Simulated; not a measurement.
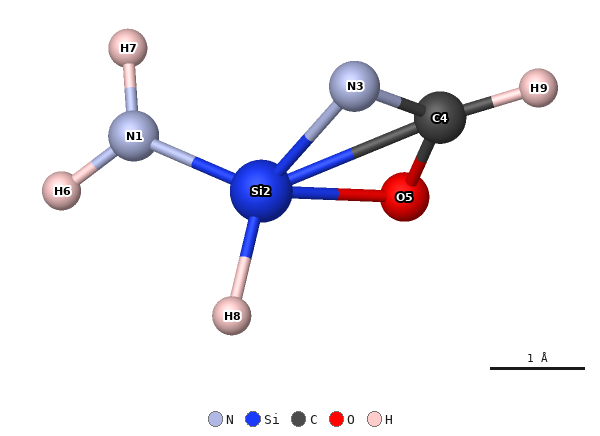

The input geometry (ball-and-stick view, seen at a tilt; atoms are numbered from 1 in the order of the input).

Nudged elastic band, with input and output: CH₄N₂OSi

The run: nudged elastic band of CH₄N₂OSi. Method and program: RKS PBE0-D4/def2-SVP.

It belongs to a series of runs on one base structure; here: band between the two ends. Figures and captions count atoms from 1; the log counts them from 0 in places.

The input
```yaml
crystal:
  periodic: [false, false, false]
  atoms:
    - { symbol: "N", position_ang: [0.457749, 0.615389, 1.526733] }
    - { symbol: Si, position_ang: [-0.123969, -0.416719, 0.322157] }
    - { symbol: "N", position_ang: [0.875743, -0.706736, -1.113024] }
    - { symbol: C, position_ang: [-0.115293, -0.182645, -1.74143] }
    - { symbol: O, position_ang: [-1.135392, 0.26069, -0.967158] }
    - { symbol: H, position_ang: [0.123977, 0.591422, 2.481524] }
    - { symbol: H, position_ang: [1.062015, 1.405343, 1.335953] }
    - { symbol: H, position_ang: [-0.826297, -1.548506, 0.969531] }
    - { symbol: H, position_ang: [-0.230034, -0.064538, -2.831386] }
basis:
  gaussian: { orbitals: def2-SVP }
hamiltonian:
  xc: pbe0
  dispersion: d4
neb:
  order_check: false
  images: 7
  f_tol: 0.05
  max_iterations: 60
  final_atoms:
    - { symbol: "N", position_ang: [-0.16989696, 0.84552683, 1.90415152] }
    - { symbol: Si, position_ang: [-0.23116283, -0.29573605, 0.79484899] }
    - { symbol: "N", position_ang: [0.92254105, -0.01924756, -0.63689314] }
    - { symbol: C, position_ang: [-0.0889211, 0.09859306, -1.45747779] }
    - { symbol: O, position_ang: [-1.20531804, -0.01505901, -0.86826949] }
    - { symbol: H, position_ang: [-0.60061792, 0.7646557, 2.81820415] }
    - { symbol: H, position_ang: [1.89852832, 0.08346101, -0.88345611] }
    - { symbol: H, position_ang: [-0.41669714, -1.77472722, 0.85595574] }
    - { symbol: H, position_ang: [-0.01995637, 0.26623324, -2.54416386] }
  initial_path:
    images:
      - { positions_ang: [[0.457749, 0.615389, 1.526733], [-0.123969, -0.416719, 0.322157], [0.875743, -0.706736, -1.113024], [-0.115293, -0.182645, -1.74143], [-1.135392, 0.26069, -0.967158], [0.123977, 0.591422, 2.481524], [1.062015, 1.405343, 1.335953], [-0.826297, -1.548506, 0.969531], [-0.230034, -0.064538, -2.831386]] }
      - { positions_ang: [[0.35382354, 0.68753559, 1.5223], [-0.20173869, -0.39959703, 0.3698626], [0.85984957, -0.62416243, -0.99024629], [-0.06154909, -0.13467742, -1.69022709], [-1.13521058, 0.23058401, -0.9464107], [0.2841527, 0.60685844, 2.37858972], [0.94703581, 1.15360996, 1.10843458], [-0.80698479, -1.56918631, 0.99599562], [-0.15087947, 0.0027352, -2.76539843]] }
      - { positions_ang: [[0.24989808, 0.75968218, 1.517867], [-0.27950838, -0.38247506, 0.4175682], [0.84395615, -0.54158886, -0.86746858], [-0.00780517, -0.08670985, -1.63902419], [-1.13502916, 0.20047802, -0.9256634], [0.44432839, 0.62229487, 2.27565544], [0.83205662, 0.90187693, 0.88091616], [-0.78767257, -1.58986662, 1.02246024], [-0.07172494, 0.07000839, -2.69941087]] }
      - { positions_ang: [[0.14597261, 0.83182876, 1.513434], [-0.35727807, -0.36535308, 0.4652738], [0.82806272, -0.45901529, -0.74469087], [0.04593874, -0.03874227, -1.58782128], [-1.13484775, 0.17037203, -0.90491609], [0.60450409, 0.63773131, 2.17272116], [0.71707743, 0.65014389, 0.65339774], [-0.76836036, -1.61054693, 1.04892486], [0.00742958, 0.13728159, -2.6334233]] }
      - { positions_ang: [[0.04204715, 0.90397535, 1.509001], [-0.43504777, -0.34823111, 0.5129794], [0.8121693, -0.37644172, -0.62191317], [0.09968265, 0.0092253, -1.53661838], [-1.13466633, 0.14026604, -0.88416879], [0.76467979, 0.65316774, 2.06978687], [0.60209824, 0.39841086, 0.42587932], [-0.74904815, -1.63122724, 1.07538948], [0.08658411, 0.20455479, -2.56743574]] }
      - { positions_ang: [[-0.01093888, 0.88936322, 1.60778863], [-0.38407653, -0.33510735, 0.5834468], [0.83976224, -0.28714318, -0.62565816], [0.05253172, 0.03156724, -1.51683323], [-1.15232926, 0.10143478, -0.88019397], [0.42335536, 0.68103973, 2.25689119], [0.92620576, 0.31967339, 0.09854546], [-0.6659604, -1.66710224, 1.02053104], [0.05994899, 0.2199744, -2.56161777]] }
      - { positions_ang: [[-0.06392491, 0.87475109, 1.70657626], [-0.3331053, -0.32198358, 0.65391419], [0.86735517, -0.19784464, -0.62940315], [0.00538078, 0.05390918, -1.49704809], [-1.16999218, 0.06260352, -0.87621914], [0.08203093, 0.70891172, 2.44399551], [1.25031328, 0.24093593, -0.22878839], [-0.58287264, -1.70297723, 0.96567261], [0.03331387, 0.23539401, -2.5557998]] }
      - { positions_ang: [[-0.11691093, 0.86013896, 1.80536389], [-0.28213407, -0.30885982, 0.72438159], [0.89494811, -0.1085461, -0.63314814], [-0.04177016, 0.07625112, -1.47726294], [-1.18765511, 0.02377226, -0.87224432], [-0.25929349, 0.73678371, 2.63109983], [1.5744208, 0.16219847, -0.55612225], [-0.49978489, -1.73885222, 0.91081418], [0.00667875, 0.25081362, -2.54998183]] }
      - { positions_ang: [[-0.16989696, 0.84552683, 1.90415152], [-0.23116283, -0.29573605, 0.79484899], [0.92254105, -0.01924756, -0.63689314], [-0.0889211, 0.09859306, -1.45747779], [-1.20531804, -0.01505901, -0.86826949], [-0.60061792, 0.7646557, 2.81820415], [1.89852832, 0.08346101, -0.88345611], [-0.41669714, -1.77472722, 0.85595574], [-0.01995637, 0.26623324, -2.54416386]] }
```

Machine: 2 threads of Intel Xeon (Sapphire Rapids), 16 GiB of memory available, shared host.

Launched with:
```bash
dft run input.yaml --threads 2 --pin off --max-ram 3072MiB --backend cpu --events-out ev --progress --plain --runs-dir out
```

What the program printed
```
Engine: dft, x86_64-unknown-linux-gnu
Functional definition: PBE0
  parameter a = 0.25
  parameter kappa = 0.804
  parameter beta = 0.06672455060314922
  exchange = (1 - a)*pbe_x(kappa = kappa, mu = beta*pi^2/3) + a*exact_x
  correlation = pbe_c(beta = beta)
1013 factors; integrals over basis functions are off by at most 3.8e-4 eV
mean field evaluation 1: about -13981.7834 eV, gradient 6.7e1 eV
mean field evaluation 2: about -13974.4492 eV, gradient 8.6e1 eV
mean field evaluation 4: about -13990.3710 eV, gradient 5.9e0 eV
mean field evaluation 8: about -13990.4637 eV, gradient 3.5e-1 eV
mean field evaluation 16: about -13990.4639 eV, gradient 2.1e-5 eV
mean field -13990.46393261 eV, -514.1400664464 hartree, gradient 2.1e-5 eV, S^2 0.000000; 0 other end points of the search recorded, 0 dependent functions left out
the calculation of the forces begins
reference -13990.46395652 eV, -514.1400673249 hartree; 23, 23 occupied and 71, 71 virtual orbitals, 1013 factors
1009 factors; integrals over basis functions are off by at most 1.0e-3 eV
mean field evaluation 32: about -13989.4372 eV, gradient 2.6e-4 eV
mean field -13989.43717317 eV, -514.1023337329 hartree, gradient 4.0e-5 eV, S^2 0.000000; 0 other end points of the search recorded, 0 dependent functions left out
[... from here on the field's lines of each further geometry are left out, up to the last ...]
NEB iter   1: max|band force component| = 2.954e1 eV/Å  barrier→ = 9.9674 eV  barrier← = 8.9437 eV  Δτ_max = 0.1979 Å  (251 SCF iters)
NEB iter   2: max|band force component| = 4.103e0 eV/Å  barrier→ = 3.7279 eV  barrier← = 2.7042 eV  Δτ_max = 0.1975 Å  (231 SCF iters)
NEB iter   3: max|band force component| = 2.021e0 eV/Å  barrier→ = 2.8570 eV  barrier← = 1.8332 eV  Δτ_max = 0.1858 Å  (217 SCF iters)
NEB iter   4: max|band force component| = 2.398e0 eV/Å  barrier→ = 2.7416 eV  barrier← = 1.7178 eV  Δτ_max = 0.1009 Å  (218 SCF iters)
NEB iter   5: max|band force component| = 1.462e0 eV/Å  barrier→ = 2.7497 eV  barrier← = 1.7259 eV  Δτ_max = 0.1001 Å  (213 SCF iters)
NEB iter   6: max|band force component| = 1.233e0 eV/Å  barrier→ = 2.7103 eV  barrier← = 1.6866 eV  Δτ_max = 0.0999 Å  (216 SCF iters)
NEB iter   7: max|band force component| = 6.988e-1 eV/Å  barrier→ = 2.5890 eV  barrier← = 1.5652 eV  Δτ_max = 0.0969 Å  (215 SCF iters)
NEB iter   8: max|band force component| = 5.469e-1 eV/Å  barrier→ = 2.5148 eV  barrier← = 1.4911 eV  Δτ_max = 0.0991 Å  (217 SCF iters)
NEB iter   9: max|band force component| = 4.783e-1 eV/Å  barrier→ = 2.4861 eV  barrier← = 1.4624 eV  CI = image 4  Δτ_max = 0.0535 Å  (217 SCF iters)
NEB iter  10: max|band force component| = 2.598e-1 eV/Å  barrier→ = 2.4949 eV  barrier← = 1.4711 eV  CI = image 4  Δτ_max = 0.0302 Å  (220 SCF iters)
NEB iter  11: max|band force component| = 1.426e-1 eV/Å  barrier→ = 2.4903 eV  barrier← = 1.4666 eV  CI = image 4  Δτ_max = 0.0259 Å  (220 SCF iters)
NEB iter  12: max|band force component| = 1.277e-1 eV/Å  barrier→ = 2.4890 eV  barrier← = 1.4653 eV  CI = image 4  Δτ_max = 0.0208 Å  (222 SCF iters)
NEB iter  13: max|band force component| = 2.412e-1 eV/Å  barrier→ = 2.4895 eV  barrier← = 1.4658 eV  CI = image 4  Δτ_max = 0.0104 Å  (221 SCF iters)
the calculation of the forces begins
reference -13989.34570748 eV, -514.0989724309 hartree; 23, 23 occupied and 71, 71 virtual orbitals, 1010 factors
1014 factors; integrals over basis functions are off by at most 9.4e-4 eV
mean field -13987.96902697 eV, -514.0483803551 hartree, gradient 1.5e-5 eV, S^2 0.000000; 1 other end points of the search recorded, 0 dependent functions left out
the calculation of the forces begins
reference -13987.96905126 eV, -514.0483812479 hartree; 23, 23 occupied and 71, 71 virtual orbitals, 1014 factors
NEB iter  14: max|band force component| = 4.305e-2 eV/Å  barrier→ = 2.4885 eV  barrier← = 1.4648 eV  CI = image 4  Δτ_max = 0.0000 Å  (395 SCF iters)
```

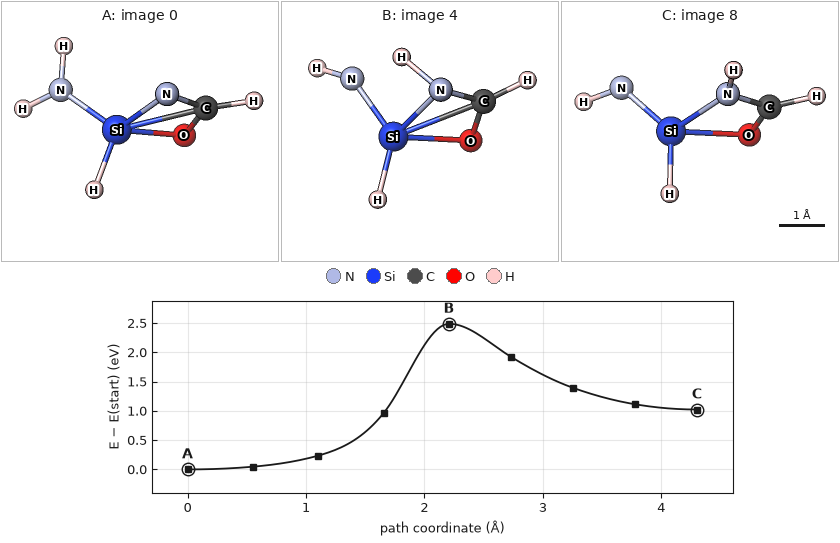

Images of the last band (counted from 0; ball-and-stick, seen on its broad side) above the energy along the path; the line is a cubic interpolation that uses the forces. The highest image is number 4, 2.489 eV above the start and 1.465 eV above the end (the climbing image); the end lies 1.024 eV above the start. The path is 4.30 Å long. The band converged in 14 iterations.

```
Total energy: -13988.13303473 eV, -514.0544075291 hartree
Atom 0 at     0.421750     0.613587     1.463955 Å, force     0.007013     0.003373    -0.002313 eV/Å
Atom 1 at    -0.355919    -0.541105     0.616780 Å, force     0.001373    -0.003270     0.009413 eV/Å
Atom 2 at     0.896844    -0.337710    -0.688891 Å, force     0.010498     0.001902     0.006625 eV/Å
Atom 3 at    -0.086487     0.036364    -1.479065 Å, force    -0.006761     0.009664    -0.017978 eV/Å
Atom 4 at    -1.271472    -0.080147    -0.975071 Å, force    -0.002581    -0.000883     0.002023 eV/Å
Atom 5 at     0.266266     1.142170     2.311602 Å, force    -0.001044    -0.001205    -0.002016 eV/Å
Atom 6 at     1.205786     0.461738     0.182261 Å, force    -0.009582    -0.005923     0.003758 eV/Å
Atom 7 at    -1.008020    -1.801481     1.043174 Å, force    -0.000517     0.000988    -0.003021 eV/Å
Atom 8 at     0.019752     0.460284    -2.491844 Å, force     0.001602    -0.004648     0.003510 eV/Å
Dipole moment:    -0.187119     0.003702    -0.058931 e Å
this run last wrote the band of iteration 14 to [file]
```

The last band as extended XYZ (Å, eV, eV/Å)
```
9
Properties=species:S:1:pos:R:3:forces:R:3 image=0 energy=-13990.62156
N     0.4577    0.6154    1.5267   -0.0001   0.0054   0.0048
Si   -0.1240   -0.4167    0.3222   -0.0034  -0.0076   0.0003
N     0.8757   -0.7067   -1.1130    0.0002  -0.0007  -0.0038
C    -0.1153   -0.1826   -1.7414    0.0017  -0.0005   0.0061
O    -1.1354    0.2607   -0.9672   -0.0011   0.0004  -0.0001
H     0.1240    0.5914    2.4815    0.0011   0.0008   0.0021
H     1.0620    1.4053    1.3360   -0.0011  -0.0024  -0.0041
H    -0.8263   -1.5485    0.9695    0.0017   0.0030  -0.0026
H    -0.2300   -0.0645   -2.8314    0.0010   0.0016  -0.0027
9
Properties=species:S:1:pos:R:3:forces:R:3 image=1 energy=-13990.57502
N     0.4686    0.5673    1.4841    0.0077  -0.0009   0.0184
Si   -0.1719   -0.5215    0.3607    0.0217   0.0212  -0.0206
N     0.8783   -0.6743   -1.0571   -0.0151  -0.0180  -0.0339
C    -0.1082   -0.1278   -1.6749    0.0056  -0.0346  -0.0346
O    -1.2045    0.1349   -0.9253    0.0153   0.0531   0.0078
H     0.0548    0.8473    2.3629   -0.0207  -0.0669   0.0451
H     1.1662    1.2205    1.1469    0.0087   0.0717   0.0695
H    -0.8486   -1.6634    1.0207    0.0102   0.0407  -0.0096
H    -0.1462    0.1708   -2.7351   -0.0334  -0.0664  -0.0422
9
Properties=species:S:1:pos:R:3:forces:R:3 image=2 energy=-13990.38532
N     0.4414    0.5503    1.4261    0.0318  -0.0447   0.0403
Si   -0.2621   -0.5935    0.4040    0.0791   0.0066  -0.0892
N     0.8795   -0.6217   -0.9571   -0.0390  -0.1945  -0.1728
C    -0.0885   -0.0702   -1.5944   -0.0330  -0.0722  -0.0818
O    -1.2622    0.0272   -0.9202    0.0195   0.1327   0.0391
H     0.1487    1.0459    2.2552   -0.0954  -0.1016   0.0305
H     1.1993    0.9874    0.9106    0.0840   0.2863   0.3236
H    -0.9186   -1.7518    1.0573    0.0277   0.0820   0.0115
H    -0.0491    0.3800   -2.5987   -0.0747  -0.0947  -0.1012
9
Properties=species:S:1:pos:R:3:forces:R:3 image=3 energy=-13989.65704
N     0.4312    0.5774    1.3915    0.1861  -0.2035  -0.4058
Si   -0.3478   -0.5911    0.4813    0.0400  -0.2165  -0.6650
N     0.8971   -0.4668   -0.8081   -0.0727  -0.7405  -0.6526
C    -0.0662   -0.0061   -1.5165    0.0226  -0.2346  -0.2069
O    -1.2872   -0.0597   -0.9443   -0.1527   0.2084   0.2392
H     0.2812    1.1370    2.2258    0.3178  -0.0181  -0.4631
H     1.1467    0.6971    0.6075   -0.2465   1.0986   2.1013
H    -0.9839   -1.8004    1.0528    0.0230   0.1070   0.1330
H     0.0174    0.4664   -2.5072   -0.1176  -0.0009  -0.0800
9
Properties=species:S:1:pos:R:3:forces:R:3 image=4 energy=-13988.13301
N     0.4218    0.6136    1.4640    0.0070   0.0034  -0.0023
Si   -0.3559   -0.5411    0.6168    0.0014  -0.0033   0.0094
N     0.8968   -0.3377   -0.6889    0.0105   0.0019   0.0066
C    -0.0865    0.0364   -1.4791   -0.0068   0.0097  -0.0180
O    -1.2715   -0.0801   -0.9751   -0.0026  -0.0009   0.0020
H     0.2663    1.1422    2.3116   -0.0010  -0.0012  -0.0020
H     1.2058    0.4617    0.1823   -0.0096  -0.0059   0.0038
H    -1.0080   -1.8015    1.0432   -0.0005   0.0010  -0.0030
H     0.0198    0.4603   -2.4918    0.0016  -0.0046   0.0035
9
Properties=species:S:1:pos:R:3:forces:R:3 image=5 energy=-13988.69705
N     0.2963    0.6748    1.5900   -0.1975   0.1562   0.2925
Si   -0.3120   -0.5165    0.7140    0.0573   0.1141   0.2594
N     0.8675   -0.3144   -0.6487   -0.0806  -0.0554   0.1055
C    -0.1116    0.0571   -1.4748   -0.1207   0.0435  -0.0065
O    -1.2708   -0.1347   -1.0234   -0.0187  -0.0386  -0.1212
H     0.0846    1.1133    2.4679   -0.2905  -0.0654   0.3494
H     1.4161    0.4253   -0.1651    0.5492  -0.2045  -0.8610
H    -0.9147   -1.8451    1.0013    0.0541   0.0227  -0.0464
H     0.0330    0.4938   -2.4783    0.0474   0.0274   0.0282
9
Properties=species:S:1:pos:R:3:forces:R:3 image=6 energy=-13989.22631
N     0.1552    0.7397    1.7060   -0.1232   0.1086   0.1591
Si   -0.2836   -0.4660    0.7631    0.0124   0.0993   0.0814
N     0.8541   -0.2605   -0.6322   -0.0431   0.0221  -0.0046
C    -0.1181    0.0623   -1.4733   -0.0138   0.0119  -0.0001
O    -1.2687   -0.1565   -1.0232   -0.0327   0.0256   0.0333
H    -0.1484    1.0428    2.6166   -0.2415  -0.0997   0.2083
H     1.6496    0.3498   -0.4688    0.3606  -0.1895  -0.4628
H    -0.7952   -1.8498    0.9720    0.0850   0.0510  -0.0126
H     0.0436    0.4919   -2.4774   -0.0037  -0.0293  -0.0021
9
Properties=species:S:1:pos:R:3:forces:R:3 image=7 energy=-13989.50757
N     0.0012    0.8047    1.8017   -0.0721   0.0376   0.0646
Si   -0.2583   -0.3918    0.7826    0.0092   0.0633   0.0144
N     0.8828   -0.1591   -0.6328    0.0042   0.0485  -0.0072
C    -0.1073    0.0778   -1.4628    0.0049   0.0030   0.0041
O    -1.2409   -0.1131   -0.9421    0.0048   0.0660   0.0625
H    -0.3949    0.9282    2.7231   -0.1213  -0.0711   0.0704
H     1.8175    0.2180   -0.7180    0.1237  -0.1314  -0.1758
H    -0.6228   -1.8302    0.9358    0.0716   0.0364  -0.0143
H     0.0111    0.4191   -2.5046   -0.0250  -0.0524  -0.0185
9
Properties=species:S:1:pos:R:3:forces:R:3 image=8 energy=-13989.59782
N    -0.1699    0.8455    1.9042    0.0006   0.0025   0.0036
Si   -0.2312   -0.2957    0.7948    0.0108   0.0009  -0.0057
N     0.9225   -0.0192   -0.6369   -0.0073  -0.0005   0.0043
C    -0.0889    0.0986   -1.4575   -0.0048   0.0001   0.0036
O    -1.2053   -0.0151   -0.8683   -0.0014   0.0004  -0.0024
H    -0.6006    0.7647    2.8182    0.0002  -0.0021  -0.0064
H     1.8985    0.0835   -0.8835   -0.0008  -0.0002   0.0019
H    -0.4167   -1.7747    0.8560   -0.0010  -0.0012   0.0011
H    -0.0200    0.2662   -2.5442    0.0035   0.0001   0.0001
```

Results in brief

```csv
quantity,value
outcome,converged
"highest image above the start",2.489 eV
"highest image above the end",1.465 eV
wall time,2.7 min (CPU time 5.1 min)
peak memory,0.21 GiB
```

Whether the highest image is a saddle point, and of what order, was not checked.
